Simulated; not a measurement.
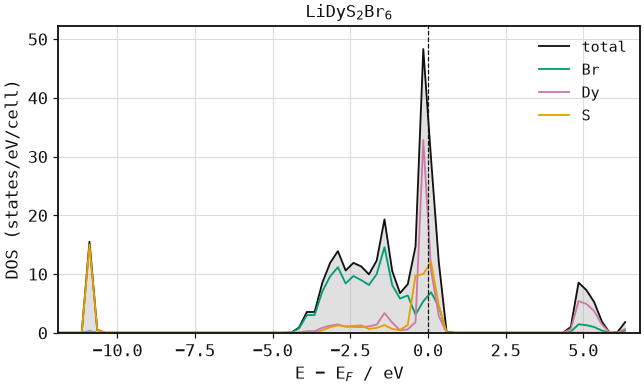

Density of states. Energies are counted from the Fermi level. The partial curves are projected on Löwdin-orthogonalised atomic shells.

System: LiDyS2Br6, space group I4/mmm, 10 atoms in the cell, a structure borrowed from another compound.

```
Dy Br Li S
1.0
     0.00000    7.24432    0.00000
     7.24432    0.00000    0.00000
     3.62216    3.62216   -5.19024
Dy Br Li S
1 6 1 2
Direct
  0.00000 0.00000 0.00000
  0.25010 0.25010 0.49980
  0.74990 0.74990 0.50020
  0.25070 0.25070 0.00000
  0.25070 0.74930 0.00000
  0.74930 0.74930 0.00000
  0.74930 0.25070 0.00000
  0.50000 0.50000 0.00000
  0.75000 0.25000 0.50000
  0.25000 0.75000 0.50000
```

DFT with PBE, PAW plane waves, no spin polarisation, 5×5×5 k mesh, 420 eV cutoff.

> What is the density of states at the Fermi level?

It is a metal. The density of states at the Fermi level isn't well fixed here: it changes fast, and within 0.3 eV it runs from 16 to 48 per eV and cell.

> Where is the tallest peak in the window, and which states make it?

The tallest peak in the window is at −0.2 eV; by projected weight it is Dy (70 %) and S (20 %).

The open f shell carries no moment in this run, so this isn't likely the ground state. This magnetic state lies 485 meV an atom above the lowest one found. The structure was built from a prototype or by substitution, so it need not be a known phase. The atoms aren't at rest in this cell (largest force 1.2 eV/Å), so the relaxed material can differ. Spin-orbit coupling is left out, which matters for Dy.

The run behind this (10 atoms in its input) needed 12 s on 2 threads (processor not recorded). The program was a development build.
